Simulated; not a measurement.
# Is the response still linear at 0.3 V/Å? blue phosphorene 5 layers, AA'

The dipole of a slab grows in proportion to a weak field along its normal. Does the weak-field slope carry to a strong field?

How it was computed: unnamed code, plane waves with PAW datasets (the program's set soft_2), PBE-D3(BJ); atoms held at their relaxed places, 18 Å of vacuum, dipole correction, cell area 9.14 Å², 18×18 k-points, smearing 0.02585 eV. Without field the slab has a gap of 1.08 eV.

| run | field (V/Å) | dipole (e·Å) |
| --- | --- | --- |
| run 1 | −0.10 | −0.09569 |
| run 2 | 0.00 | 0.00000 |
| run 3 | 0.10 | 0.09569 |
| run 4 | 0.30 | ? |

Q: Estimate the withheld value from the rows shown.

A least-squares line through the 3 rows shown has slope 0.956900 and intercept 0.000000; no row lies more than 0.00001 e·Å off it. A perfect conductor with that slope would be 180.95 × 0.95690 / 9.14 = 18.94 Å thick. At 0.30 it gives 0.956900 × 0.30 + 0.000000 = 0.28707 e·Å, beyond the rows fitted. Rounding and scatter of the rows alone allow about ±0.00001 e·Å there.

The run itself gives 0.29498 e·Å: a miss of +0.00791 e·Å. That is 2.8 % of the induced dipole, a small departure from the straight line; meanwhile the gap has gone from 1.08 eV to 0.20 eV.

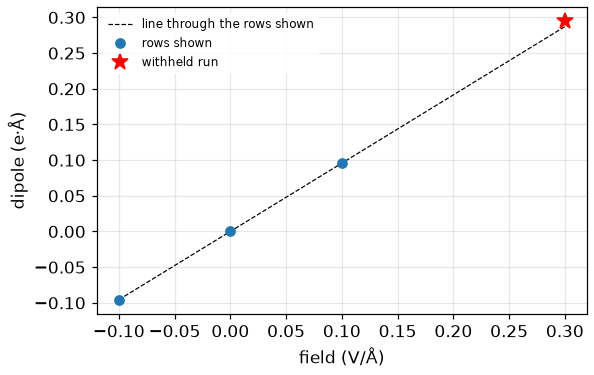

The fit and the withheld run.

Caveats: Ions are held, so this is the electronic response. Of the series that stay linear within 1 %, this collection keeps about one in seven, and it keeps all that bend.

Wall times in the study that this comes from, which may hold more runs than are used here (PBE-D3(BJ), P, 10 atoms, cutoff 420 eV), all on 2 threads of Arm Neoverse V2, shared host:

| run | k-mesh | runs | wall time |
| --- | --- | --- | --- |
| cell relaxation | 12×12×1 | 1 | 3 min |
| SCF, bands and DOS | 18×18×1 | 1 | 42 s |
| SCF and bands | 18×18×1 | 4 | 43 to 48 s each |
